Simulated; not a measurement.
B2H6OSi (SMILES BB[SiH2]O)

The calculation's input:

```
crystal:
  periodic: [false, false, false]
  atoms:
    - { symbol: B, position_ang: [-0.9709, 1.4524, -0.2087] }
    - { symbol: B, position_ang: [0.4824, 0.874, 0.0823] }
    - { symbol: Si, position_ang: [0.678, -1.0234, 0.3832] }
    - { symbol: O, position_ang: [0.2602, -1.8924, -0.9849] }
    - { symbol: H, position_ang: [-1.9586, 0.777, -0.2675] }
    - { symbol: H, position_ang: [-1.1521, 2.6713, -0.4111] }
    - { symbol: H, position_ang: [1.4514, 1.5954, 0.116] }
    - { symbol: H, position_ang: [-0.0448, -1.4075, 1.562] }
    - { symbol: H, position_ang: [2.1348, -1.2945, 0.6897] }
    - { symbol: H, position_ang: [-0.7972, -1.8035, -0.958] }
basis:
  gaussian: { orbitals: cc-pVDZ }
hamiltonian:
  xc: pbe0
  dispersion: d4
relax:
  f_tol: 0.015
  max_steps: 40
output:
  orbitals: {}
```

Run with:

```sh
dft run input.yaml --threads 1 --pin off --max-ram 2048MiB --backend cpu --events-out ev --progress --plain --runs-dir out
```

The fields are those of the relaxed geometry.

Level of theory: RKS PBE0-D4/cc-pVDZ.

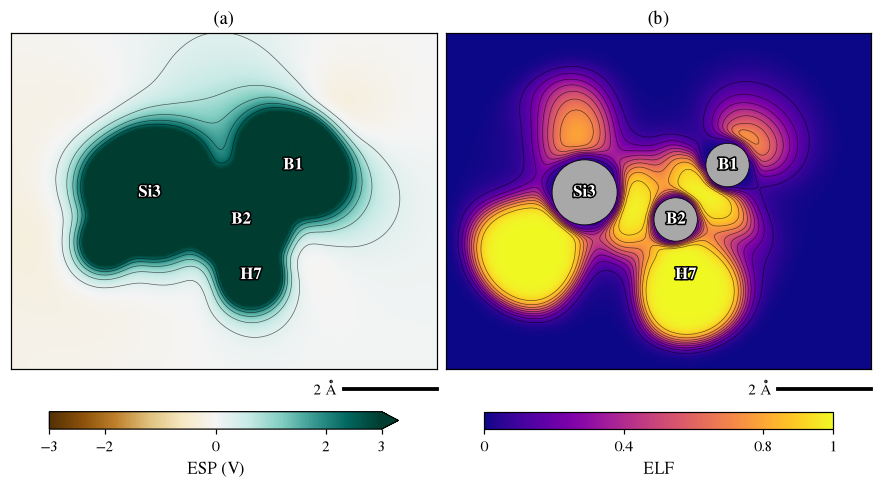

Figure 1. (a) electrostatic potential; (b) ELF on the plane of atoms Si3, B2 and H7. Grey discs cover the atomic cores in the ELF map.

Q: What does the map show?

A: The section cuts through B, Si and H sites.
B–B (1.62 Å): the ELF peaks at about 1 between the atoms: localised, covalent bonding.
Si–B (2.04 Å): the ELF peaks at about 1 between the atoms; localised, covalent bonding.
B–H (1.21 Å): the ELF climbs to about 1 towards the hydrogen, as it does in any bond to H: an ordinary covalent bond to hydrogen.
The potential has no marked negative region in this plane.

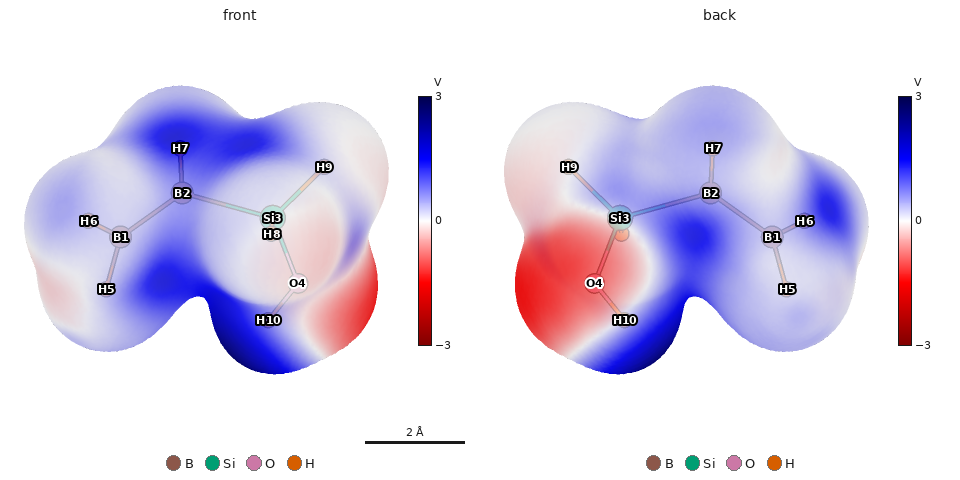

Figure 2. The electrostatic potential painted on the density surface at 0.002 e/bohr³, seen from the front and from behind; red is negative and blue positive.

Q: Where is the surface potential most negative and most positive?

A: The most negative region (about −1.5 V) lies over O4, the most positive (about +2.6 V) over H10. O4 is a likely acceptor of a hydrogen bond.

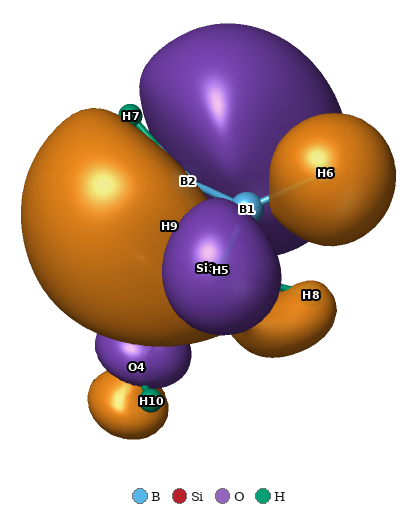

Figure 3. The LUMO at ±0.06 Å⁻³ᐟ² (orange and purple are the two phases), seen at an oblique angle.

Q: Where does this orbital lie, and at what energy?

A: By Hirshfeld shares it lies mainly on B2 (about 50 %) and Si3 (about 20 %). Its energy is −2.25 eV.

Cost: the PBE0-D4/cc-pVDZ relaxation behind this (10 atoms in its input) needed 70 s on one thread of Arm Neoverse V1. The host was shared, so the time is rough. The program was a development build.
